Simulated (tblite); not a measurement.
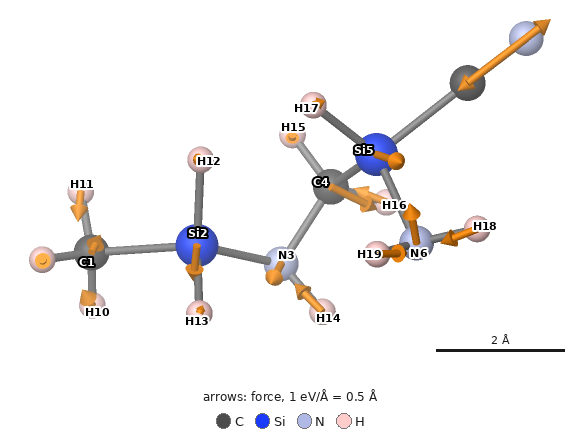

Starting geometry of C$_{3}$H$_{11}$N$_{3}$Si$_{2}$ with the computed forces as orange arrows. The picture is a ball-and-stick view, seen from a free direction.

Computed with GFN2-xTB geometry optimisation, gas phase (tblite 0.8.0). 

Is this structure relaxed? If not, where do the atoms go?

Answer. It isn't relaxed: the largest force vector, on a C atom, is 3.35 eV/Å. The final displacements have little in common with the starting forces (cosine between the two patterns 0.12). Over 186 geometry steps the energy falls by 93.3 kJ/mol. The largest move after the best rigid fit is that of an H atom, 1.74 Å. Largest moves by element: H 1.74 Å, N 0.70 Å, Si 0.66 Å, C 0.54 Å. Among the contacts that change: Si–Si 3.176 → 3.791 Å, N–Si 1.798 → 1.720 Å, C–Si 1.846 → 1.914 Å, H–N 1.055 → 1.008 Å. Bond angles that change, for instance: Si–N–C 109.8° → 124.6°, Si–N–H 110.4° → 120.0°, Si–N–H 109.9° → 118.6°. Among other motions, groups turn about N–Si by about 45°.

Timing: the GFN2-xTB geometry optimisation behind this (19 atoms in its input) took 3 s (wall time) on one thread of Arm Neoverse N1, with a peak memory of 0.18 GiB. The host was shared with other jobs.
